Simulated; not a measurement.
**BH2ClF2: molecular dynamics (part 1 of 5)**

System: BH2ClF2.
Method: RKS PBE0-D4/def2-SVPD.

It belongs to a series of runs on one base structure; here: dynamics from the highest image of the converged band. Figures and captions count atoms from 1; the log counts them from 0 in places.

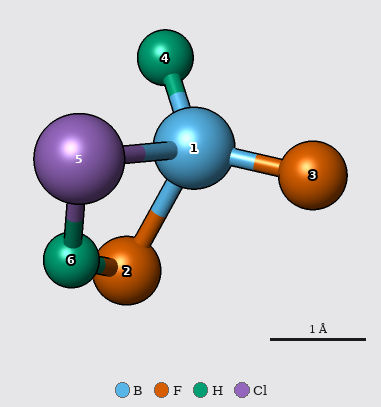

Fig. 1: The structure as given in the input (ball-and-stick view, seen at a tilt; atoms are numbered from 1 in the order of the input).

The input:
```yaml
crystal:
  periodic: [false, false, false]
  atoms:
    - { symbol: B, position_ang: [0.007285, 0.205226, 0.019693] }
    - { symbol: F, position_ang: [0.035428, -0.107033, 1.540824] }
    - { symbol: F, position_ang: [1.158682, -0.154904, -0.52262] }
    - { symbol: H, position_ang: [-1.05272, -0.057773, -0.466153] }
    - { symbol: Cl, position_ang: [0.050088, 2.177603, 0.547286] }
    - { symbol: H, position_ang: [0.061038, 1.051178, 1.62757] }
basis:
  gaussian: { orbitals: def2-SVPD }
hamiltonian:
  xc: pbe0
  dispersion: d4
md:
  timestep: 0.5
  n_steps: 200
  ensemble: nve
  temperature: 100.0
  initial_velocities: maxwell_boltzmann
  seed: 6219
```

Run as:
```bash
dft run input.yaml --threads 2 --pin off --max-ram 3072MiB --backend cpu --events-out ev --progress --plain --runs-dir out
```

What the program printed:
```
Engine: dft, aarch64-unknown-linux-gnu
Functional definition: PBE0
  parameter a = 0.25
  parameter kappa = 0.804
  parameter beta = 0.06672455060314922
  exchange = (1 - a)*pbe_x(kappa = kappa, mu = beta*pi^2/3) + a*exact_x
  correlation = pbe_c(beta = beta)
943 factors; their error is unknown
mean field evaluation 1: about -18647.2021 eV, gradient 3.3e1 eV
mean field evaluation 2: about -18645.6095 eV, gradient 4.7e1 eV
mean field evaluation 4: about -18648.8227 eV, gradient 9.2e-1 eV
mean field evaluation 8: about -18648.8261 eV, gradient 2.3e-2 eV
mean field evaluation 16: about -18648.9413 eV, gradient 1.9e-5 eV
mean field -18648.94132569 eV, -685.3359530126 hartree, gradient 1.9e-5 eV, S^2 0.000000; 0 other end points of the search recorded, 0 dependent functions left out
the calculation of the forces begins
reference -18648.94136065 eV, -685.3359542973 hartree; 21, 21 occupied and 88, 88 virtual orbitals, 943 factors
md step     0: t =     0.00 fs  T =   100.0 K  F+E_penalty+E_count = -18649.01438351 eV  E_kin = 0.051704 eV  conserved = -18648.96267951 eV  (25 SCF iters)
these checks for a lower state are left out or cut short: starts, cluster_reference, orbital_swaps, neighbouring_geometries, increment
943 factors; their error is unknown
mean field -18648.94037313 eV, -685.3359180067 hartree, gradient 1.6e-5 eV, S^2 0.000000; 0 other end points of the search recorded, 0 dependent functions left out
the calculation of the forces begins
reference -18648.94040809 eV, -685.3359192916 hartree; 21, 21 occupied and 88, 88 virtual orbitals, 943 factors
md step     1: t =     0.50 fs  T =    98.2 K  F+E_penalty+E_count = -18649.01343085 eV  E_kin = 0.050761 eV  conserved = -18648.96266972 eV  (31 SCF iters)
[... from here on the SCF iterations and repeated set-up lines of each step are left out, up to the last step ...]
md step     2: t =     1.00 fs  T =    93.1 K  F+E_penalty+E_count = -18649.01074830 eV  E_kin = 0.048111 eV  conserved = -18648.96263724 eV  (30 SCF iters)
md step     3: t =     1.50 fs  T =    85.6 K  F+E_penalty+E_count = -18649.00685503 eV  E_kin = 0.044266 eV  conserved = -18648.96258914 eV  (30 SCF iters)
md step     4: t =     2.00 fs  T =    77.3 K  F+E_penalty+E_count = -18649.00251103 eV  E_kin = 0.039973 eV  conserved = -18648.96253769 eV  (30 SCF iters)
md step     5: t =     2.50 fs  T =    69.7 K  F+E_penalty+E_count = -18648.99852502 eV  E_kin = 0.036028 eV  conserved = -18648.96249684 eV  (31 SCF iters)
md step     6: t =     3.00 fs  T =    63.9 K  F+E_penalty+E_count = -18648.99553814 eV  E_kin = 0.033061 eV  conserved = -18648.96247747 eV  (30 SCF iters)
md step     7: t =     3.50 fs  T =    60.7 K  F+E_penalty+E_count = -18648.99385574 eV  E_kin = 0.031372 eV  conserved = -18648.96248343 eV  (31 SCF iters)
md step     8: t =     4.00 fs  T =    59.7 K  F+E_penalty+E_count = -18648.99338774 eV  E_kin = 0.030878 eV  conserved = -18648.96251020 eV  (31 SCF iters)
md step     9: t =     4.50 fs  T =    60.3 K  F+E_penalty+E_count = -18648.99371687 eV  E_kin = 0.031170 eV  conserved = -18648.96254704 eV  (31 SCF iters)
md step    10: t =     5.00 fs  T =    61.3 K  F+E_penalty+E_count = -18648.99426398 eV  E_kin = 0.031683 eV  conserved = -18648.96258121 eV  (30 SCF iters)
md step    11: t =     5.50 fs  T =    61.7 K  F+E_penalty+E_count = -18648.99448557 eV  E_kin = 0.031883 eV  conserved = -18648.96260242 eV  (31 SCF iters)
md step    12: t =     6.00 fs  T =    60.8 K  F+E_penalty+E_count = -18648.99403567 eV  E_kin = 0.031430 eV  conserved = -18648.96260563 eV  (31 SCF iters)
md step    13: t =     6.50 fs  T =    58.5 K  F+E_penalty+E_count = -18648.99284826 eV  E_kin = 0.030257 eV  conserved = -18648.96259151 eV  (30 SCF iters)
md step    14: t =     7.00 fs  T =    55.2 K  F+E_penalty+E_count = -18648.99113069 eV  E_kin = 0.028566 eV  conserved = -18648.96256518 eV  (30 SCF iters)
md step    15: t =     7.50 fs  T =    51.7 K  F+E_penalty+E_count = -18648.98928659 eV  E_kin = 0.026753 eV  conserved = -18648.96253402 eV  (29 SCF iters)
md step    16: t =     8.00 fs  T =    48.9 K  F+E_penalty+E_count = -18648.98780043 eV  E_kin = 0.025295 eV  conserved = -18648.96250571 eV  (26 SCF iters)
md step    17: t =     8.50 fs  T =    47.6 K  F+E_penalty+E_count = -18648.98711597 eV  E_kin = 0.024629 eV  conserved = -18648.96248663 eV  (31 SCF iters)
md step    18: t =     9.00 fs  T =    48.5 K  F+E_penalty+E_count = -18648.98753375 eV  E_kin = 0.025053 eV  conserved = -18648.96248096 eV  (31 SCF iters)
md step    19: t =     9.50 fs  T =    51.5 K  F+E_penalty+E_count = -18648.98914318 eV  E_kin = 0.026653 eV  conserved = -18648.96249023 eV  (32 SCF iters)
md step    20: t =    10.00 fs  T =    56.6 K  F+E_penalty+E_count = -18648.99179760 eV  E_kin = 0.029284 eV  conserved = -18648.96251319 eV  (32 SCF iters)
md step    21: t =    10.50 fs  T =    63.0 K  F+E_penalty+E_count = -18648.99513468 eV  E_kin = 0.032589 eV  conserved = -18648.96254585 eV  (32 SCF iters)
md step    22: t =    11.00 fs  T =    69.7 K  F+E_penalty+E_count = -18648.99864112 eV  E_kin = 0.036059 eV  conserved = -18648.96258188 eV  (30 SCF iters)
md step    23: t =    11.50 fs  T =    75.7 K  F+E_penalty+E_count = -18649.00175508 eV  E_kin = 0.039142 eV  conserved = -18648.96261331 eV  (31 SCF iters)
md step    24: t =    12.00 fs  T =    80.0 K  F+E_penalty+E_count = -18649.00399319 eV  E_kin = 0.041361 eV  conserved = -18648.96263194 eV  (30 SCF iters)
md step    25: t =    12.50 fs  T =    82.1 K  F+E_penalty+E_count = -18649.00507950 eV  E_kin = 0.042448 eV  conserved = -18648.96263120 eV  (31 SCF iters)
md step    26: t =    13.00 fs  T =    82.1 K  F+E_penalty+E_count = -18649.00504537 eV  E_kin = 0.042437 eV  conserved = -18648.96260884 eV  (31 SCF iters)
md step    27: t =    13.50 fs  T =    80.6 K  F+E_penalty+E_count = -18649.00426402 eV  E_kin = 0.041696 eV  conserved = -18648.96256786 eV  (31 SCF iters)
md step    28: t =    14.00 fs  T =    79.1 K  F+E_penalty+E_count = -18649.00339613 eV  E_kin = 0.040878 eV  conserved = -18648.96251766 eV  (30 SCF iters)
md step    29: t =    14.50 fs  T =    78.9 K  F+E_penalty+E_count = -18649.00324222 eV  E_kin = 0.040771 eV  conserved = -18648.96247147 eV  (30 SCF iters)
md step    30: t =    15.00 fs  T =    81.4 K  F+E_penalty+E_count = -18649.00453686 eV  E_kin = 0.042095 eV  conserved = -18648.96244232 eV  (31 SCF iters)
md step    31: t =    15.50 fs  T =    87.6 K  F+E_penalty+E_count = -18649.00774851 eV  E_kin = 0.045310 eV  conserved = -18648.96243810 eV  (30 SCF iters)
md step    32: t =    16.00 fs  T =    97.7 K  F+E_penalty+E_count = -18649.01295812 eV  E_kin = 0.050500 eV  conserved = -18648.96245846 eV  (30 SCF iters)
md step    33: t =    16.50 fs  T =   111.0 K  F+E_penalty+E_count = -18649.01986369 eV  E_kin = 0.057369 eV  conserved = -18648.96249517 eV  (27 SCF iters)
md step    34: t =    17.00 fs  T =   126.4 K  F+E_penalty+E_count = -18649.02790855 eV  E_kin = 0.065373 eV  conserved = -18648.96253532 eV  (31 SCF iters)
md step    35: t =    17.50 fs  T =   143.0 K  F+E_penalty+E_count = -18649.03648246 eV  E_kin = 0.073917 eV  conserved = -18648.96256560 eV  (31 SCF iters)
md step    36: t =    18.00 fs  T =   159.7 K  F+E_penalty+E_count = -18649.04512417 eV  E_kin = 0.082547 eV  conserved = -18648.96257757 eV  (30 SCF iters)
md step    37: t =    18.50 fs  T =   176.2 K  F+E_penalty+E_count = -18649.05365800 eV  E_kin = 0.091089 eV  conserved = -18648.96256879 eV  (31 SCF iters)
md step    38: t =    19.00 fs  T =   192.8 K  F+E_penalty+E_count = -18649.06223580 eV  E_kin = 0.099693 eV  conserved = -18648.96254257 eV  (31 SCF iters)
md step    39: t =    19.50 fs  T =   210.4 K  F+E_penalty+E_count = -18649.07128784 eV  E_kin = 0.108782 eV  conserved = -18648.96250621 eV  (31 SCF iters)
md step    40: t =    20.00 fs  T =   230.0 K  F+E_penalty+E_count = -18649.08141095 eV  E_kin = 0.118943 eV  conserved = -18648.96246839 eV  (29 SCF iters)
md step    41: t =    20.50 fs  T =   253.0 K  F+E_penalty+E_count = -18649.09323143 eV  E_kin = 0.130794 eV  conserved = -18648.96243724 eV  (31 SCF iters)
md step    42: t =    21.00 fs  T =   280.2 K  F+E_penalty+E_count = -18649.10727503 eV  E_kin = 0.144856 eV  conserved = -18648.96241877 eV  (30 SCF iters)
md step    43: t =    21.50 fs  T =   312.3 K  F+E_penalty+E_count = -18649.12386799 eV  E_kin = 0.161452 eV  conserved = -18648.96241635 eV  (30 SCF iters)
md step    44: t =    22.00 fs  T =   349.4 K  F+E_penalty+E_count = -18649.14308129 eV  E_kin = 0.180651 eV  conserved = -18648.96243031 eV  (30 SCF iters)
md step    45: t =    22.50 fs  T =   391.2 K  F+E_penalty+E_count = -18649.16472300 eV  E_kin = 0.202265 eV  conserved = -18648.96245819 eV  (29 SCF iters, 3 dispersion substeps)
md step    46: t =    23.00 fs  T =   436.9 K  F+E_penalty+E_count = -18649.18837639 eV  E_kin = 0.225881 eV  conserved = -18648.96249543 eV  (29 SCF iters, 3 dispersion substeps)
md step    47: t =    23.50 fs  T =   485.3 K  F+E_penalty+E_count = -18649.21347613 eV  E_kin = 0.250941 eV  conserved = -18648.96253547 eV  (30 SCF iters, 3 dispersion substeps)
md step    48: t =    24.00 fs  T =   535.4 K  F+E_penalty+E_count = -18649.23941169 eV  E_kin = 0.276840 eV  conserved = -18648.96257121 eV  (30 SCF iters, 3 dispersion substeps)
md step    49: t =    24.50 fs  T =   586.1 K  F+E_penalty+E_count = -18649.26563993 eV  E_kin = 0.303043 eV  conserved = -18648.96259667 eV  (29 SCF iters, 3 dispersion substeps)
md step    50: t =    25.00 fs  T =   636.7 K  F+E_penalty+E_count = -18649.29178311 eV  E_kin = 0.329175 eV  conserved = -18648.96260829 eV  (29 SCF iters, 3 dispersion substeps)
md step    51: t =    25.50 fs  T =   686.8 K  F+E_penalty+E_count = -18649.31768673 eV  E_kin = 0.355080 eV  conserved = -18648.96260645 eV  (26 SCF iters, 3 dispersion substeps)
md step    52: t =    26.00 fs  T =   736.5 K  F+E_penalty+E_count = -18649.34341401 eV  E_kin = 0.380818 eV  conserved = -18648.96259637 eV  (29 SCF iters, 3 dispersion substeps)
md step    53: t =    26.50 fs  T =   786.4 K  F+E_penalty+E_count = -18649.36916734 eV  E_kin = 0.406580 eV  conserved = -18648.96258699 eV  (29 SCF iters, 3 dispersion substeps)
md step    54: t =    27.00 fs  T =   836.6 K  F+E_penalty+E_count = -18649.39515245 eV  E_kin = 0.432564 eV  conserved = -18648.96258831 eV  (29 SCF iters, 3 dispersion substeps)
md step    55: t =    27.50 fs  T =   887.4 K  F+E_penalty+E_count = -18649.42142422 eV  E_kin = 0.458817 eV  conserved = -18648.96260759 eV  (29 SCF iters, 3 dispersion substeps)
md step    56: t =    28.00 fs  T =   938.3 K  F+E_penalty+E_count = -18649.44777089 eV  E_kin = 0.485123 eV  conserved = -18648.96264801 eV  (29 SCF iters, 3 dispersion substeps)
md step    57: t =    28.50 fs  T =   988.3 K  F+E_penalty+E_count = -18649.47367602 eV  E_kin = 0.510971 eV  conserved = -18648.96270460 eV  (29 SCF iters, 3 dispersion substeps)
md step    58: t =    29.00 fs  T =  1035.9 K  F+E_penalty+E_count = -18649.49838594 eV  E_kin = 0.535618 eV  conserved = -18648.96276765 eV  (28 SCF iters, 3 dispersion substeps)
md step    59: t =    29.50 fs  T =  1079.7 K  F+E_penalty+E_count = -18649.52105393 eV  E_kin = 0.558228 eV  conserved = -18648.96282548 eV  (28 SCF iters, 3 dispersion substeps)
md step    60: t =    30.00 fs  T =  1118.0 K  F+E_penalty+E_count = -18649.54091367 eV  E_kin = 0.578045 eV  conserved = -18648.96286837 eV  (29 SCF iters, 3 dispersion substeps)
md step    61: t =    30.50 fs  T =  1149.9 K  F+E_penalty+E_count = -18649.55742633 eV  E_kin = 0.594536 eV  conserved = -18648.96289015 eV  (29 SCF iters, 3 dispersion substeps)
md step    62: t =    31.00 fs  T =  1174.9 K  F+E_penalty+E_count = -18649.57036926 eV  E_kin = 0.607479 eV  conserved = -18648.96289025 eV  (28 SCF iters, 3 dispersion substeps)
md step    63: t =    31.50 fs  T =  1193.3 K  F+E_penalty+E_count = -18649.57985133 eV  E_kin = 0.616981 eV  conserved = -18648.96287038 eV  (28 SCF iters, 3 dispersion substeps)
md step    64: t =    32.00 fs  T =  1205.8 K  F+E_penalty+E_count = -18649.58627394 eV  E_kin = 0.623438 eV  conserved = -18648.96283572 eV  (28 SCF iters, 3 dispersion substeps)
md step    65: t =    32.50 fs  T =  1213.6 K  F+E_penalty+E_count = -18649.59024876 eV  E_kin = 0.627456 eV  conserved = -18648.96279228 eV  (29 SCF iters, 3 dispersion substeps)
md step    66: t =    33.00 fs  T =  1218.0 K  F+E_penalty+E_count = -18649.59250200 eV  E_kin = 0.629756 eV  conserved = -18648.96274561 eV  (28 SCF iters, 3 dispersion substeps)
md step    67: t =    33.50 fs  T =  1220.6 K  F+E_penalty+E_count = -18649.59378391 eV  E_kin = 0.631083 eV  conserved = -18648.96270063 eV  (29 SCF iters, 3 dispersion substeps)
md step    68: t =    34.00 fs  T =  1222.6 K  F+E_penalty+E_count = -18649.59478978 eV  E_kin = 0.632128 eV  conserved = -18648.96266179 eV  (29 SCF iters, 3 dispersion substeps)
md step    69: t =    34.50 fs  T =  1225.2 K  F+E_penalty+E_count = -18649.59609406 eV  E_kin = 0.633462 eV  conserved = -18648.96263255 eV  (29 SCF iters, 3 dispersion substeps)
md step    70: t =    35.00 fs  T =  1229.1 K  F+E_penalty+E_count = -18649.59810512 eV  E_kin = 0.635491 eV  conserved = -18648.96261424 eV  (25 SCF iters, 3 dispersion substeps)
md step    71: t =    35.50 fs  T =  1234.8 K  F+E_penalty+E_count = -18649.60105170 eV  E_kin = 0.638446 eV  conserved = -18648.96260604 eV  (29 SCF iters, 3 dispersion substeps)
md step    72: t =    36.00 fs  T =  1242.5 K  F+E_penalty+E_count = -18649.60500386 eV  E_kin = 0.642399 eV  conserved = -18648.96260503 eV  (29 SCF iters, 3 dispersion substeps)
md step    73: t =    36.50 fs  T =  1252.0 K  F+E_penalty+E_count = -18649.60992608 eV  E_kin = 0.647319 eV  conserved = -18648.96260692 eV  (29 SCF iters, 3 dispersion substeps)
md step    74: t =    37.00 fs  T =  1263.2 K  F+E_penalty+E_count = -18649.61575261 eV  E_kin = 0.653146 eV  conserved = -18648.96260636 eV  (29 SCF iters, 3 dispersion substeps)
md step    75: t =    37.50 fs  T =  1276.2 K  F+E_penalty+E_count = -18649.62246983 eV  E_kin = 0.659870 eV  conserved = -18648.96259997 eV  (29 SCF iters, 3 dispersion substeps)
md step    76: t =    38.00 fs  T =  1291.2 K  F+E_penalty+E_count = -18649.63016862 eV  E_kin = 0.667581 eV  conserved = -18648.96258740 eV  (29 SCF iters, 3 dispersion substeps)
md step    77: t =    38.50 fs  T =  1308.3 K  F+E_penalty+E_count = -18649.63903542 eV  E_kin = 0.676461 eV  conserved = -18648.96257477 eV  (29 SCF iters, 3 dispersion substeps)
md step    78: t =    39.00 fs  T =  1328.1 K  F+E_penalty+E_count = -18649.64925774 eV  E_kin = 0.686686 eV  conserved = -18648.96257162 eV  (29 SCF iters, 3 dispersion substeps)
md step    79: t =    39.50 fs  T =  1350.5 K  F+E_penalty+E_count = -18649.66087367 eV  E_kin = 0.698286 eV  conserved = -18648.96258760 eV  (29 SCF iters, 3 dispersion substeps)
md step    80: t =    40.00 fs  T =  1375.1 K  F+E_penalty+E_count = -18649.67362262 eV  E_kin = 0.710995 eV  conserved = -18648.96262730 eV  (29 SCF iters, 3 dispersion substeps)
md step    81: t =    40.50 fs  T =  1400.6 K  F+E_penalty+E_count = -18649.68687260 eV  E_kin = 0.724185 eV  conserved = -18648.96268741 eV  (29 SCF iters, 3 dispersion substeps)
md step    82: t =    41.00 fs  T =  1425.3 K  F+E_penalty+E_count = -18649.69967331 eV  E_kin = 0.736917 eV  conserved = -18648.96275592 eV  (29 SCF iters, 3 dispersion substeps)
md step    83: t =    41.50 fs  T =  1446.9 K  F+E_penalty+E_count = -18649.71093680 eV  E_kin = 0.748120 eV  conserved = -18648.96281647 eV  (30 SCF iters, 3 dispersion substeps)
md step    84: t =    42.00 fs  T =  1463.8 K  F+E_penalty+E_count = -18649.71968803 eV  E_kin = 0.756834 eV  conserved = -18648.96285391 eV  (28 SCF iters, 3 dispersion substeps)
md step    85: t =    42.50 fs  T =  1474.6 K  F+E_penalty+E_count = -18649.72530179 eV  E_kin = 0.762443 eV  conserved = -18648.96285853 eV  (29 SCF iters, 3 dispersion substeps)
md step    86: t =    43.00 fs  T =  1479.2 K  F+E_penalty+E_count = -18649.72765439 eV  E_kin = 0.764826 eV  conserved = -18648.96282872 eV  (28 SCF iters, 3 dispersion substeps)
md step    87: t =    43.50 fs  T =  1478.4 K  F+E_penalty+E_count = -18649.72715362 eV  E_kin = 0.764383 eV  conserved = -18648.96277028 eV  (28 SCF iters, 3 dispersion substeps)
md step    88: t =    44.00 fs  T =  1473.7 K  F+E_penalty+E_count = -18649.72465388 eV  E_kin = 0.761960 eV  conserved = -18648.96269395 eV  (26 SCF iters, 3 dispersion substeps)
md step    89: t =    44.50 fs  T =  1467.4 K  F+E_penalty+E_count = -18649.72129160 eV  E_kin = 0.758679 eV  conserved = -18648.96261268 eV  (29 SCF iters, 3 dispersion substeps)
md step    90: t =    45.00 fs  T =  1461.7 K  F+E_penalty+E_count = -18649.71828417 eV  E_kin = 0.755745 eV  conserved = -18648.96253907 eV  (29 SCF iters, 3 dispersion substeps)
md step    91: t =    45.50 fs  T =  1458.8 K  F+E_penalty+E_count = -18649.71673270 eV  E_kin = 0.754249 eV  conserved = -18648.96248361 eV  (29 SCF iters, 3 dispersion substeps)
md step    92: t =    46.00 fs  T =  1460.2 K  F+E_penalty+E_count = -18649.71745766 eV  E_kin = 0.755004 eV  conserved = -18648.96245340 eV  (29 SCF iters, 3 dispersion substeps)
md step    93: t =    46.50 fs  T =  1466.9 K  F+E_penalty+E_count = -18649.72088745 eV  E_kin = 0.758436 eV  conserved = -18648.96245133 eV  (29 SCF iters, 3 dispersion substeps)
md step    94: t =    47.00 fs  T =  1478.7 K  F+E_penalty+E_count = -18649.72701257 eV  E_kin = 0.764536 eV  conserved = -18648.96247640 eV  (30 SCF iters, 3 dispersion substeps)
md step    95: t =    47.50 fs  T =  1494.8 K  F+E_penalty+E_count = -18649.73540960 eV  E_kin = 0.772887 eV  conserved = -18648.96252244 eV  (29 SCF iters, 3 dispersion substeps)
md step    96: t =    48.00 fs  T =  1513.9 K  F+E_penalty+E_count = -18649.74533896 eV  E_kin = 0.782760 eV  conserved = -18648.96257929 eV  (29 SCF iters, 3 dispersion substeps)
md step    97: t =    48.50 fs  T =  1534.3 K  F+E_penalty+E_count = -18649.75590456 eV  E_kin = 0.793270 eV  conserved = -18648.96263433 eV  (29 SCF iters, 3 dispersion substeps)
md step    98: t =    49.00 fs  T =  1554.2 K  F+E_penalty+E_count = -18649.76625174 eV  E_kin = 0.803577 eV  conserved = -18648.96267473 eV  (29 SCF iters, 3 dispersion substeps)
md step    99: t =    49.50 fs  T =  1572.6 K  F+E_penalty+E_count = -18649.77576282 eV  E_kin = 0.813072 eV  conserved = -18648.96269126 eV  (30 SCF iters, 3 dispersion substeps)
md step   100: t =    50.00 fs  T =  1588.9 K  F+E_penalty+E_count = -18649.78419535 eV  E_kin = 0.821514 eV  conserved = -18648.96268162 eV  (30 SCF iters, 3 dispersion substeps)
md step   101: t =    50.50 fs  T =  1603.5 K  F+E_penalty+E_count = -18649.79171139 eV  E_kin = 0.829059 eV  conserved = -18648.96265239 eV  (30 SCF iters, 3 dispersion substeps)
md step   102: t =    51.00 fs  T =  1617.2 K  F+E_penalty+E_count = -18649.79877125 eV  E_kin = 0.836154 eV  conserved = -18648.96261772 eV  (30 SCF iters, 3 dispersion substeps)
md step   103: t =    51.50 fs  T =  1631.1 K  F+E_penalty+E_count = -18649.80591347 eV  E_kin = 0.843319 eV  conserved = -18648.96259464 eV  (29 SCF iters, 3 dispersion substeps)
md step   104: t =    52.00 fs  T =  1645.7 K  F+E_penalty+E_count = -18649.81349482 eV  E_kin = 0.850899 eV  conserved = -18648.96259613 eV  (30 SCF iters, 3 dispersion substeps)
md step   105: t =    52.50 fs  T =  1661.1 K  F+E_penalty+E_count = -18649.82149296 eV  E_kin = 0.858867 eV  conserved = -18648.96262553 eV  (28 SCF iters, 3 dispersion substeps)
md step   106: t =    53.00 fs  T =  1676.4 K  F+E_penalty+E_count = -18649.82945499 eV  E_kin = 0.866780 eV  conserved = -18648.96267513 eV  (25 SCF iters, 3 dispersion substeps)
md step   107: t =    53.50 fs  T =  1690.2 K  F+E_penalty+E_count = -18649.83661476 eV  E_kin = 0.873885 eV  conserved = -18648.96272990 eV  (29 SCF iters, 3 dispersion substeps)
md step   108: t =    54.00 fs  T =  1700.7 K  F+E_penalty+E_count = -18649.84212694 eV  E_kin = 0.879355 eV  conserved = -18648.96277238 eV  (29 SCF iters, 3 dispersion substeps)
md step   109: t =    54.50 fs  T =  1706.9 K  F+E_penalty+E_count = -18649.84532945 eV  E_kin = 0.882539 eV  conserved = -18648.96278997 eV  (29 SCF iters, 3 dispersion substeps)
md step   110: t =    55.00 fs  T =  1708.1 K  F+E_penalty+E_count = -18649.84594093 eV  E_kin = 0.883163 eV  conserved = -18648.96277798 eV  (29 SCF iters, 3 dispersion substeps)
md step   111: t =    55.50 fs  T =  1704.7 K  F+E_penalty+E_count = -18649.84414308 eV  E_kin = 0.881405 eV  conserved = -18648.96273856 eV  (29 SCF iters, 3 dispersion substeps)
```

Time and hardware: the PBE0-D4/def2-SVPD dynamics run behind this (6 atoms in its input) took 4.6 min of wall time on 2 threads of Arm Neoverse V2, with a peak memory of 0.23 GiB. The host was shared, and the program was a development build.
